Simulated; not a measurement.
# Amorphous As₂Se₃: pair distribution functions

Amorphous As₂Se₃ at 4.60 g/cm³. 100 atoms were held at 1600 K for 1.5 ps with the machine-learned potential MACE-MP-0b2 and cooled to 300 K within 9.9 ps, a quench that leaves the atoms little time to order. After that the atoms were relaxed with LDA in the fixed cell. The density is an input, not a result. g(r) compares the number of pairs at each distance with that of a uniform spread of atoms; distances are smeared by 0.07 Å.

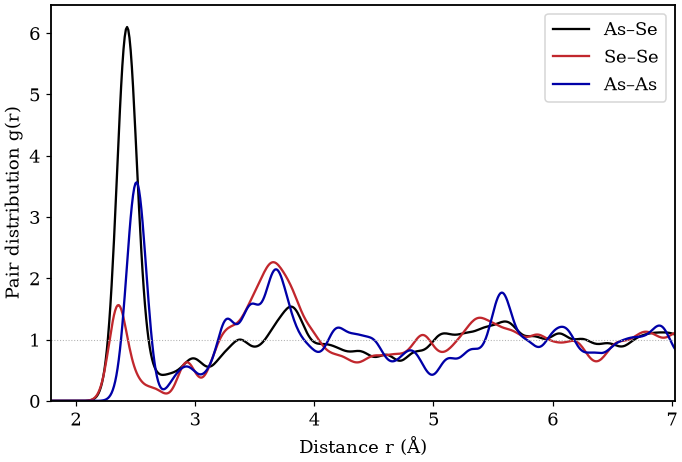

g(r) of As–Se peaks at 2.4 Å. Counted to 2.8 Å, an As atom has 2.3 Se neighbours on average, and 0.1 Å less or more makes that 2.2 or 2.4. Beyond 7.0 Å, half the width of the box, the cell's own copies would show.

Values given without a source come from calculations.

Measured cost: 31 min on 8 threads of Arm Neoverse V2, shared host (relaxation of atoms, LDA, As2Se3, 100 atoms, k-mesh 1×1×1, cutoff 420 eV).
